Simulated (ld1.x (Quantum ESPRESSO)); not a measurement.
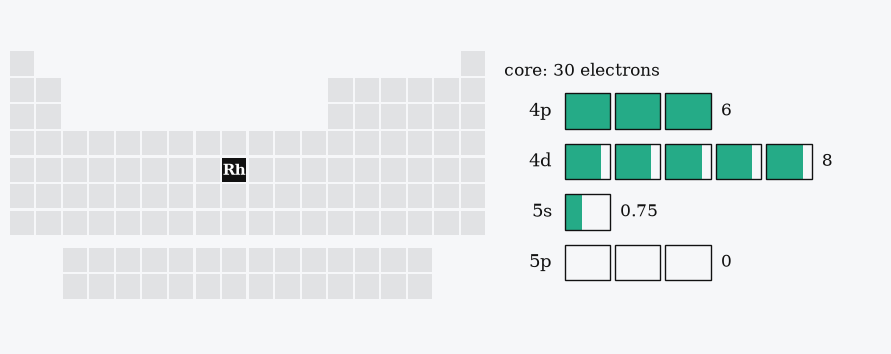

Left, the place of rhodium in the periodic table; right, the valence shells of the reference configuration: a box for each of the 2l + 1 orbitals, shaded by the share of the shell that is filled, with the electron count at the right.

Pseudopotential generation: Rh (part 1 of 2)

System: rhodium (Rh, Z = 45), core [Ar] 3d10 4s2, reference valence 4p6 4d8 5s0.75 5p0 (an ion of charge +0.25), valence charge 15.
Method: PAW potential, PW91, fully relativistic, made with ld1.x (Quantum ESPRESSO) 7.5.

## Input
```
 &input
   title='Rh', zed=45., rel=2, dft='PW91', iswitch=3,
   config='[Kr] 4d8 5s0.75 5p0', rel_dist='average',
   nld=5, rlderiv=3.00, eminld=-6.0, emaxld=5.0, deld=0.02
 /
 &inputp
   pseudotype=3, lpaw=.true., tm=.true., lloc=-1, rcloc=2.35,
   nlcc=.true., new_core_ps=.true., rcore=1.45,
   which_augfun='PSQ', rmatch_augfun_nc=.true.,
   file_pseudopw='Rh.UPF', file_wfcaegen='ae.wfc', file_wfcncgen='nc.wfc', file_beta='beta', file_chi='chi', file_wfcusgen='us.wfc'
 /
6
5S  1  0   0.75   0.00  1.95  2.75  0.0
5S  1  0   0.00   4.30  1.95  2.75  0.0
4P  2  1   6.00   0.00  1.45  1.65  0.0
5P  3  1   0.00   0.00  1.45  1.65  0.0
4D  3  2   8.00   0.00  1.65  2.20  0.0
4D  3  2   0.00   2.65  1.65  2.20  0.0
 &test
   configts(1)='4p6 4d8 5s0.75 5p0'
 /
```

## Input of the test run
```
 &input
   title='Rh', zed=45., rel=2, dft='PW91', iswitch=2,
   config='[Kr] 4d8 5s0.75 5p0', rel_dist='average'
 /
 &test
   file_pseudo='Rh.UPF', nconf=8,
   configts(1)='4p6 4d8 5s0.75 5p0',
   configts(2)='4p6 4d8 5s1 5p0',
   configts(3)='4p6 4d8 5s0 5p0',
   configts(4)='4p6 4d7 5s0 5p0',
   configts(5)='4p6 4d7 5s2 5p0',
   configts(6)='4p6 4d7 5s1 5p0',
   configts(7)='4p6 4d9 5s0 5p0',
   configts(8)='4p6 4d8.5 5s0.5 5p0'
 /
```

Hardware: 1 CPU thread, shared host.

Run as:
```bash
ld1.x < Rh.in > Rh.out
```

## Output
```
     Program LD1 v.7.5
     --------------------------- All-electron run ----------------------------

     Rh
     dirac relativistic calculation

     atomic number is 45.00
     dft =PW91   lsd =0 sic =0 latt =0  beta=0.20 tr2=1.0E-14
     Exchange-correlation= PW91
                           (   1   4   2   2   0   0   0)
     mesh =1233 r(mesh) =  98.82371 a.u. xmin = -7.00 dx = 0.01250
     1 Ry =  13.60569312 eV, c = 137.03599908

     n l j   nl                  e(Ry)          e(Ha)          e(eV)
     Spin orbit split results
     1 0 0.5 1S 1( 2.00)     -1692.7698      -846.3849    -23031.3059
     2 0 0.5 2S 1( 2.00)      -245.4697      -122.7349     -3339.7856
     2 1 0.5 2P 1( 2.00)      -227.3037      -113.6518     -3092.6238
     2 1 1.5 2P 1( 4.00)      -216.6694      -108.3347     -2947.9369
     3 0 0.5 3S 1( 2.00)       -43.9708       -21.9854      -598.2538
     3 1 0.5 3P 1( 2.00)       -36.8597       -18.4299      -501.5024
     3 1 1.5 3P 1( 4.00)       -35.0303       -17.5152      -476.6120
     4 0 0.5 4S 1( 2.00)        -6.1966        -3.0983       -84.3086
     4 1 0.5 4P 1( 2.00)        -4.0383        -2.0192       -54.9443
     4 1 1.5 4P 1( 4.00)        -3.7512        -1.8756       -51.0373
     3 2 1.5 3D 1( 4.00)       -22.4342       -11.2171      -305.2331
     3 2 2.5 3D 1( 6.00)       -22.0734       -11.0367      -300.3244
     4 2 1.5 4D 1( 3.20)        -0.5900        -0.2950        -8.0276
     4 2 2.5 4D 1( 4.80)        -0.5610        -0.2805        -7.6328
     5 0 0.5 5S 1( 0.75)        -0.4327        -0.2164        -5.8875
     5 1 0.5 5P 1( 0.00)        -0.1630        -0.0815        -2.2184
     5 1 1.5 5P 1( 0.00)        -0.1530        -0.0765        -2.0821
     Averaged results
     1 0     1S 1( 2.00)     -1692.7698      -846.3849    -23031.3059
     2 0     2S 1( 2.00)      -245.4697      -122.7349     -3339.7856
     2 1     2P 1( 6.00)      -220.2141      -110.1071     -2996.1658
     3 0     3S 1( 2.00)       -43.9708       -21.9854      -598.2538
     3 1     3P 1( 6.00)       -35.6401       -17.8201      -484.9088
     4 0     4S 1( 2.00)        -6.1966        -3.0983       -84.3086
     4 1     4P 1( 6.00)        -3.8469        -1.9234       -52.3396
     3 2     3D 1(10.00)       -22.2177       -11.1089      -302.2879
     4 2     4D 1( 8.00)        -0.5726        -0.2863        -7.7907
     5 0     5S 1( 0.75)        -0.4327        -0.2164        -5.8875
     5 1     5P 1( 0.00)        -0.1564        -0.0782        -2.1275

     final scf error:  4.8E-15 reached in  37 iterations

     Etot =   -9571.525093 Ry,   -4785.762547 Ha, -130227.233140 eV

     Ekin =    9978.765119 Ry,    4989.382560 Ha,  135768.015958 eV
     Encl =  -23165.147906 Ry,  -11582.573953 Ha, -315177.893561 eV
     Eh   =    3893.971107 Ry,    1946.985553 Ha,   52980.175911 eV
     Exc  =    -279.113413 Ry,    -139.556707 Ha,   -3797.531448 eV

     normalization and overlap integrals

     s(1S/1S) =  1.000000  <r> =   0.0326  <r2> =    0.0014  r(max) =   0.0211
     s(2S/2S) =  1.000000  <r> =   0.1416  <r2> =    0.0237  r(max) =   0.1201
     s(2P/2P) =  1.000000  <r> =   0.1203  <r2> =    0.0178  r(max) =   0.0936
     s(2P/2P) =  1.000000  <r> =   0.1252  <r2> =    0.0191  r(max) =   0.0971
     s(3S/3S) =  1.000000  <r> =   0.3905  <r2> =    0.1746  r(max) =   0.3520
     s(3P/3P) =  1.000000  <r> =   0.3831  <r2> =    0.1708  r(max) =   0.3390
     s(3P/3P) =  1.000000  <r> =   0.3938  <r2> =    0.1803  r(max) =   0.3476
     s(4S/4S) =  1.000000  <r> =   0.9802  <r2> =    1.0897  r(max) =   0.8766
     s(4P/4P) =  1.000000  <r> =   1.0607  <r2> =    1.2912  r(max) =   0.9332
     s(4P/4P) =  1.000000  <r> =   1.0921  <r2> =    1.3696  r(max) =   0.9568
     s(3D/3D) =  1.000000  <r> =   0.3683  <r2> =    0.1623  r(max) =   0.2882
     s(3D/3D) =  1.000000  <r> =   0.3718  <r2> =    0.1652  r(max) =   0.2918
     s(4D/4D) =  1.000000  <r> =   1.5650  <r2> =    3.0448  r(max) =   1.1398
     s(4D/4D) =  1.000000  <r> =   1.5910  <r2> =    3.1547  r(max) =   1.1541
     s(5S/5S) =  1.000000  <r> =   3.2047  <r2> =   11.8808  r(max) =   2.6008
     s(5P/5P) =  1.000000  <r> =   4.6136  <r2> =   25.0160  r(max) =   3.5549
     s(5P/5P) =  1.000000  <r> =   4.7786  <r2> =   26.7745  r(max) =   3.6908

     ------------------------ End of All-electron run ------------------------

     --------------------- Generating PAW atomic setup --------------------

      Generating local potential from pseudized AE potential:
      Matching radius rcloc =   2.3500

      Local pseudo, rcloc= 2.324 Estimated cut-off energy=     4.56 Ry

      Computing core charge for nlcc:

       r > 1.46 : true rho core
      Core charge pseudized with two Bessel functions
      Integrated core pseudo-charge :   2.84

     Fully relativistic calculation: |psi|^2

     Wfc 5S LC norm =  0.99996350 SC norm =  0.00003461 missing  0.00000189
     Speed at rcutus      0.409 a.u.,  v/c =  0.002983,  (v/c)^2 =  0.00000890

     Wfc 4P LC norm =  0.99967608 SC norm =  0.00032392 missing  0.00000000
     Speed at rcutus      0.536 a.u.,  v/c =  0.003915,  (v/c)^2 = -0.00001533

     Wfc 4P LC norm =  0.99969179 SC norm =  0.00030820 missing  0.00000001
     Speed at rcutus      0.485 a.u.,  v/c =  0.003542,  (v/c)^2 = -0.00001254

     Wfc 5P LC norm =  0.99998388 SC norm =  0.00001591 missing  0.00000021
     Speed at rcutus      0.254 a.u.,  v/c =  0.001854,  (v/c)^2 =  0.00000344

     Wfc 5P LC norm =  0.99998515 SC norm =  0.00001201 missing  0.00000284
     Speed at rcutus      0.209 a.u.,  v/c =  0.001528,  (v/c)^2 =  0.00000233

     Wfc 4D LC norm =  0.99983375 SC norm =  0.00016623 missing  0.00000002
     Speed at rcutus      0.449 a.u.,  v/c =  0.003276,  (v/c)^2 =  0.00001073

     Wfc 4D LC norm =  0.99983816 SC norm =  0.00016102 missing  0.00000082
     Speed at rcutus      0.463 a.u.,  v/c =  0.003380,  (v/c)^2 =  0.00001143
      Wfc-us  5S rcutus= 2.769  Estimated cut-off energy=     5.91 Ry
      Wfc-us  5S rcutus= 2.769  Estimated cut-off energy=    15.25 Ry
      Wfc-us  4P rcutus= 1.638  Estimated cut-off energy=    31.63 Ry
      Wfc-us  4P rcutus= 1.638  Estimated cut-off energy=    31.44 Ry
      Wfc-us  5P rcutus= 1.638  Estimated cut-off energy=    57.87 Ry
      Wfc-us  5P rcutus= 1.638  Estimated cut-off energy=    56.85 Ry
      Wfc-us  4D rcutus= 2.211  Estimated cut-off energy=    24.04 Ry
      Wfc-us  4D rcutus= 2.211  Estimated cut-off energy=    24.00 Ry
      Wfc-us  4D rcutus= 2.211  Estimated cut-off energy=    21.21 Ry
      Wfc-us  4D rcutus= 2.211  Estimated cut-off energy=    21.12 Ry

     Required augmentation: PSQ   radius:    2.750000

     Q pseudized with Bessel functions
     Expected ecutrho=     204.4530 due to l1=  1   l2=  2

     Estimated PAW energy = -416.822709 Ryd

     The PAW screened D coefficients
     0.85117     0.33832     0.00000     0.00000     0.00000     0.00000
     0.00000     0.00000     0.00000     0.00000
     0.33832     0.52554     0.00000     0.00000     0.00000     0.00000
     0.00000     0.00000     0.00000     0.00000
     0.00000     0.00000    -4.25518     0.00000    -0.78407     0.00000
     0.00000     0.00000     0.00000     0.00000
     0.00000     0.00000     0.00000    -3.87716     0.00000    -0.69070
     0.00000     0.00000     0.00000     0.00000
     0.00000     0.00000    -0.78407     0.00000    -0.39612     0.00000
     0.00000     0.00000     0.00000     0.00000
     0.00000     0.00000     0.00000    -0.69070     0.00000    -0.28490
     0.00000     0.00000     0.00000     0.00000
     0.00000     0.00000     0.00000     0.00000     0.00000     0.00000
    -1.18168     0.00000    -0.10216     0.00000
     0.00000     0.00000     0.00000     0.00000     0.00000     0.00000
     0.00000    -1.14742     0.00000    -0.11133
     0.00000     0.00000     0.00000     0.00000     0.00000     0.00000
    -0.10216     0.00000     0.45120     0.00000
     0.00000     0.00000     0.00000     0.00000     0.00000     0.00000
     0.00000    -0.11133     0.00000     0.44720

     The PAW descreened D coefficients (US)
     0.47219    -0.04625     0.00000     0.00000     0.00000     0.00000
     0.00000     0.00000     0.00000     0.00000
    -0.04625     0.36506     0.00000     0.00000     0.00000     0.00000
     0.00000     0.00000     0.00000     0.00000
     0.00000     0.00000    -3.41750     0.00000    -1.16287     0.00000
     0.00000     0.00000     0.00000     0.00000
     0.00000     0.00000     0.00000    -3.34040     0.00000    -0.99612
     0.00000     0.00000     0.00000     0.00000
     0.00000     0.00000    -1.16287     0.00000    -0.68200     0.00000
     0.00000     0.00000     0.00000     0.00000
     0.00000     0.00000     0.00000    -0.99612     0.00000    -0.48776
     0.00000     0.00000     0.00000     0.00000
     0.00000     0.00000     0.00000     0.00000     0.00000     0.00000
     0.64701     0.00000     1.33406     0.00000
     0.00000     0.00000     0.00000     0.00000     0.00000     0.00000
     0.00000     0.60114     0.00000     1.30040
     0.00000     0.00000     0.00000     0.00000     0.00000     0.00000
     1.33406     0.00000     1.46231     0.00000
     0.00000     0.00000     0.00000     0.00000     0.00000     0.00000
     0.00000     1.30040     0.00000     1.47454

     ------------------- End of pseudopotential generation -------------------

     --------------------------- All-electron run ----------------------------

     Rh
     dirac relativistic calculation

     atomic number is 45.00
     dft = SLA  PW   GGX  GGC   lsd =0 sic =0 latt =0  beta=0.20 tr2=1.0E-14
     Exchange-correlation=  SLA  PW   GGX  GGC
                           (   1   4   2   2   0   0   0)
     mesh =1233 r(mesh) =  98.82371 a.u. xmin = -7.00 dx = 0.01250
     1 Ry =  13.60569312 eV, c = 137.03599908

     n l j   nl                  e(Ry)          e(Ha)          e(eV)
     Spin orbit split results
     1 0 0.5 1S 1( 2.00)     -1692.7698      -846.3849    -23031.3059
     2 0 0.5 2S 1( 2.00)      -245.4697      -122.7349     -3339.7856
     2 1 0.5 2P 1( 2.00)      -227.3037      -113.6518     -3092.6238
     2 1 1.5 2P 1( 4.00)      -216.6694      -108.3347     -2947.9369
     3 0 0.5 3S 1( 2.00)       -43.9708       -21.9854      -598.2538
     3 1 0.5 3P 1( 2.00)       -36.8597       -18.4299      -501.5024
     3 1 1.5 3P 1( 4.00)       -35.0303       -17.5152      -476.6120
     4 0 0.5 4S 1( 2.00)        -6.1966        -3.0983       -84.3086
     4 1 0.5 4P 1( 2.00)        -4.0383        -2.0192       -54.9443
     4 1 1.5 4P 1( 4.00)        -3.7512        -1.8756       -51.0373
     3 2 1.5 3D 1( 4.00)       -22.4342       -11.2171      -305.2331
     3 2 2.5 3D 1( 6.00)       -22.0734       -11.0367      -300.3244
     4 2 1.5 4D 1( 3.20)        -0.5900        -0.2950        -8.0276
     4 2 2.5 4D 1( 4.80)        -0.5610        -0.2805        -7.6328
     5 0 0.5 5S 1( 0.75)        -0.4327        -0.2164        -5.8875
     5 1 0.5 5P 1( 0.00)        -0.1630        -0.0815        -2.2184
     5 1 1.5 5P 1( 0.00)        -0.1530        -0.0765        -2.0821
     Averaged results
     1 0     1S 1( 2.00)     -1692.7698      -846.3849    -23031.3059
     2 0     2S 1( 2.00)      -245.4697      -122.7349     -3339.7856
     2 1     2P 1( 6.00)      -220.2141      -110.1071     -2996.1658
     3 0     3S 1( 2.00)       -43.9708       -21.9854      -598.2538
     3 1     3P 1( 6.00)       -35.6401       -17.8201      -484.9088
     4 0     4S 1( 2.00)        -6.1966        -3.0983       -84.3086
     4 1     4P 1( 6.00)        -3.8469        -1.9234       -52.3396
     3 2     3D 1(10.00)       -22.2177       -11.1089      -302.2879
     4 2     4D 1( 8.00)        -0.5726        -0.2863        -7.7907
     5 0     5S 1( 0.75)        -0.4327        -0.2164        -5.8875
     5 1     5P 1( 0.00)        -0.1564        -0.0782        -2.1275

     final scf error:  4.8E-15 reached in  37 iterations

     Etot =   -9571.525093 Ry,   -4785.762547 Ha, -130227.233140 eV

     Ekin =    9978.765119 Ry,    4989.382560 Ha,  135768.015958 eV
     Encl =  -23165.147906 Ry,  -11582.573953 Ha, -315177.893561 eV
     Eh   =    3893.971107 Ry,    1946.985553 Ha,   52980.175911 eV
     Exc  =    -279.113413 Ry,    -139.556707 Ha,   -3797.531448 eV

     normalization and overlap integrals

     s(1S/1S) =  1.000000  <r> =   0.0326  <r2> =    0.0014  r(max) =   0.0211
     s(2S/2S) =  1.000000  <r> =   0.1416  <r2> =    0.0237  r(max) =   0.1201
     s(2P/2P) =  1.000000  <r> =   0.1203  <r2> =    0.0178  r(max) =   0.0936
     s(2P/2P) =  1.000000  <r> =   0.1252  <r2> =    0.0191  r(max) =   0.0971
     s(3S/3S) =  1.000000  <r> =   0.3905  <r2> =    0.1746  r(max) =   0.3520
     s(3P/3P) =  1.000000  <r> =   0.3831  <r2> =    0.1708  r(max) =   0.3390
     s(3P/3P) =  1.000000  <r> =   0.3938  <r2> =    0.1803  r(max) =   0.3476
     s(4S/4S) =  1.000000  <r> =   0.9802  <r2> =    1.0897  r(max) =   0.8766
     s(4P/4P) =  1.000000  <r> =   1.0607  <r2> =    1.2912  r(max) =   0.9332
     s(4P/4P) =  1.000000  <r> =   1.0921  <r2> =    1.3696  r(max) =   0.9568
     s(3D/3D) =  1.000000  <r> =   0.3683  <r2> =    0.1623  r(max) =   0.2882
     s(3D/3D) =  1.000000  <r> =   0.3718  <r2> =    0.1652  r(max) =   0.2918
     s(4D/4D) =  1.000000  <r> =   1.5650  <r2> =    3.0448  r(max) =   1.1398
     s(4D/4D) =  1.000000  <r> =   1.5910  <r2> =    3.1547  r(max) =   1.1541
     s(5S/5S) =  1.000000  <r> =   3.2047  <r2> =   11.8808  r(max) =   2.6008
     s(5P/5P) =  1.000000  <r> =   4.6136  <r2> =   25.0160  r(max) =   3.5549
     s(5P/5P) =  1.000000  <r> =   4.7786  <r2> =   26.7745  r(max) =   3.6908

     ------------------------ End of All-electron run ------------------------

     Computing logarithmic derivative in   3.00299
     Computing logarithmic derivative in   3.00299
     Computing the partial wave expansion
     R is outside the sphere for l=    0 j= 0.50
     R is outside the sphere for l=    0 j= 0.50
     R is outside the sphere for l=    1 j= 0.50
     R is outside the sphere for l=    1 j= 0.50
     R is outside the sphere for l=    1 j= 1.50
     R is outside the sphere for l=    1 j= 1.50
     R is outside the sphere for l=    2 j= 1.50
     R is outside the sphere for l=    2 j= 1.50
     R is outside the sphere for l=    2 j= 2.50
     R is outside the sphere for l=    2 j= 2.50

     ---------------------- Testing the pseudopotential ----------------------

     Rh
     dirac relativistic calculation

     atomic number is 45.00   valence charge is 15.00
     dft = SLA  PW   GGX  GGC   lsd =0 sic =0 latt =0  beta=0.20 tr2=1.0E-14
     mesh =1233 r(mesh) =  98.82371 xmin = -7.00 dx = 0.01250

     n l  j  nl             e AE (Ry)       e PS (Ry)    De AE-PS (Ry)
     2 1 0.5 4P   1( 2.00)       -4.03833       -4.03833        0.00000
     2 1 1.5 4P   1( 4.00)       -3.75118       -3.75118        0.00000
     3 2 1.5 4D   1( 3.20)       -0.59001       -0.59002        0.00000
     3 2 2.5 4D   1( 4.80)       -0.56100       -0.56101        0.00000
     1 0 0.5 5S   1( 0.75)       -0.43272       -0.43272        0.00000
     3 1 0.5 5P   1( 0.00)       -0.16305       -0.16305       -0.00000
     3 1 1.5 5P   1( 0.00)       -0.15303       -0.15303        0.00000

     eps = 1.3E-15  iter =  4

     Etot =   -9571.525093 Ry,   -4785.762547 Ha, -130227.233140 eV
     Etotps =  -416.822712 Ry,    -208.411356 Ha,   -5671.161901 eV

     Ekin =     244.942112 Ry,     122.471056 Ha,    3332.607208 eV
     Encl =    -522.510653 Ry,    -261.255326 Ha,   -7109.119593 eV
     Ehrt =     139.859246 Ry,      69.929623 Ha,    1902.881987 eV
     Ecxc =    -279.113417 Ry,    -139.556709 Ha,   -3797.531503 eV
     (Ecc =      -3.365500 Ry,      -1.682750 Ha,     -45.789961 eV)

     ---------------------- End of pseudopotential test ----------------------
```

## Output of the test run (extracts)
```
     ---------------------- Testing the pseudopotential ----------------------

     Rh
     dirac relativistic calculation

     atomic number is 45.00   valence charge is 15.00
     dft =SLA  PW   GGX  GGC   lsd =0 sic =0 latt =0  beta=0.20 tr2=1.0E-14
     mesh =1233 r(mesh) =  98.82371 xmin = -7.00 dx = 0.01250

     n l  j  nl             e AE (Ry)       e PS (Ry)    De AE-PS (Ry)
     2 1 0.5 4P   1( 2.00)       -4.03833       -4.03833        0.00000
     2 1 1.5 4P   1( 4.00)       -3.75118       -3.75118        0.00000
     3 2 1.5 4D   1( 3.20)       -0.59001       -0.59002        0.00000
     3 2 2.5 4D   1( 4.80)       -0.56100       -0.56101        0.00000
     1 0 0.5 5S   1( 0.75)       -0.43272       -0.43272        0.00000
     3 1 0.5 5P   1( 0.00)       -0.16305       -0.16305       -0.00000
     3 1 1.5 5P   1( 0.00)       -0.15303       -0.15303        0.00000

     eps = 1.3E-15  iter =  4

     Etot =   -9571.525093 Ry,   -4785.762547 Ha, -130227.233140 eV
     Etotps =  -416.822712 Ry,    -208.411356 Ha,   -5671.161902 eV

     Ekin =     244.942112 Ry,     122.471056 Ha,    3332.607207 eV
     Encl =    -522.510653 Ry,    -261.255326 Ha,   -7109.119593 eV
     Ehrt =     139.859246 Ry,      69.929623 Ha,    1902.881987 eV
     Ecxc =    -279.113417 Ry,    -139.556709 Ha,   -3797.531503 eV
     (Ecc =      -3.365500 Ry,      -1.682750 Ha,     -45.789961 eV)

     ---------------------- End of pseudopotential test ----------------------

     ---------------------- Testing the pseudopotential ----------------------

     Rh
     dirac relativistic calculation

     atomic number is 45.00   valence charge is 15.00
     dft =SLA  PW   GGX  GGC   lsd =0 sic =0 latt =0  beta=0.20 tr2=1.0E-14
     mesh =1233 r(mesh) =  98.82371 xmin = -7.00 dx = 0.01250

     n l  j  nl             e AE (Ry)       e PS (Ry)    De AE-PS (Ry)
     2 1 0.5 4P   1( 2.00)       -3.90600       -3.90609        0.00008
     2 1 1.5 4P   1( 4.00)       -3.61866       -3.61873        0.00007
     3 2 1.5 4D   1( 3.20)       -0.45824       -0.45823       -0.00001
     3 2 2.5 4D   1( 4.80)       -0.42939       -0.42938       -0.00001
     1 0 0.5 5S   1( 1.00)       -0.32023       -0.32020       -0.00003
     3 1 0.5 5P   1( 0.00)       -0.07197       -0.07196       -0.00001
     3 1 1.5 5P   1( 0.00)       -0.06427       -0.06427       -0.00001

     eps = 5.2E-15  iter = 12

     Etot =   -9571.619106 Ry,   -4785.809553 Ha, -130228.512250 eV
     Etotps =  -416.916722 Ry,    -208.458361 Ha,   -5672.440983 eV
     dEtot_ae =      -0.094013 Ry
     dEtot_ps =      -0.094011 Ry,   Delta E=      -0.000002 Ry

     Ekin =     244.979283 Ry,     122.489641 Ha,    3333.112944 eV
     Encl =    -524.539431 Ry,    -262.269716 Ha,   -7136.722531 eV
     Ehrt =     141.829644 Ry,      70.914822 Ha,    1929.690606 eV
     Ecxc =    -279.186218 Ry,    -139.593109 Ha,   -3798.522002 eV
     (Ecc =      -3.365500 Ry,      -1.682750 Ha,     -45.789961 eV)

     ---------------------- End of pseudopotential test ----------------------
```

(Continued in part 2.) Outcome of the run: generated.

Time and hardware: the run behind this needed 2.6 s of wall time on one thread (processor not recorded).
